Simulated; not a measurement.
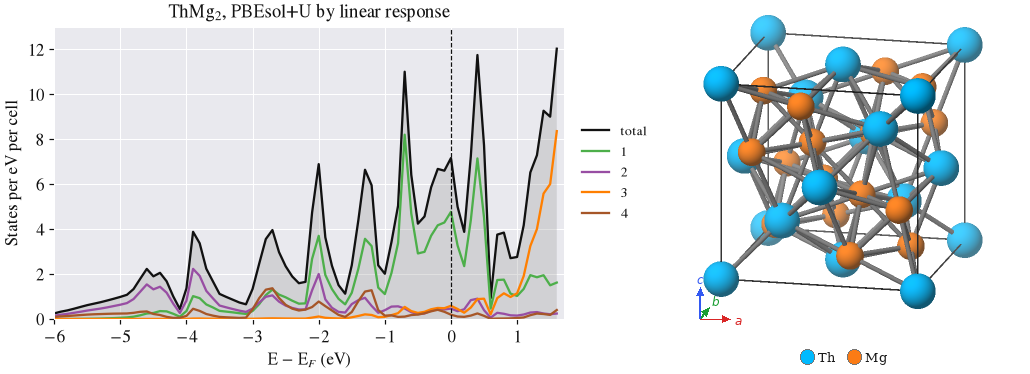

Density of states, beside the structure. Energies are counted from the Fermi level. The partial curves are projected on Löwdin-orthogonalised atomic shells.

System: ThMg2, space group Fd-3m, 6 atoms in the cell, MgCu2 type.

Method: DFT PBEsol+U by linear response, scalar-relativistic, plane waves, PAW, no spin polarisation, 6×6×6 k mesh, 420 eV cutoff, Gaussian smearing of 0.05 eV.

### Assign each number in the legend. The candidates: Mg 3s, Th 5f, Th 6d, Th 7s.

1 is Th 6d; 2 is Mg 3s; 3 is Th 5f; 4 is Th 7s.

### What is the density of states at the Fermi level?

It is a metal. The density of states at the Fermi level is about 5.9 per eV and cell (mean within 0.25 eV), or 0.98 per atom.

Spin-orbit coupling is left out, which matters for Th.

The run behind this (6 atoms in its input) took 26 s on 8 threads of Arm Neoverse V1, with a peak memory of 1.1 GiB. The host was shared, so the time is rough. The program was a development build.
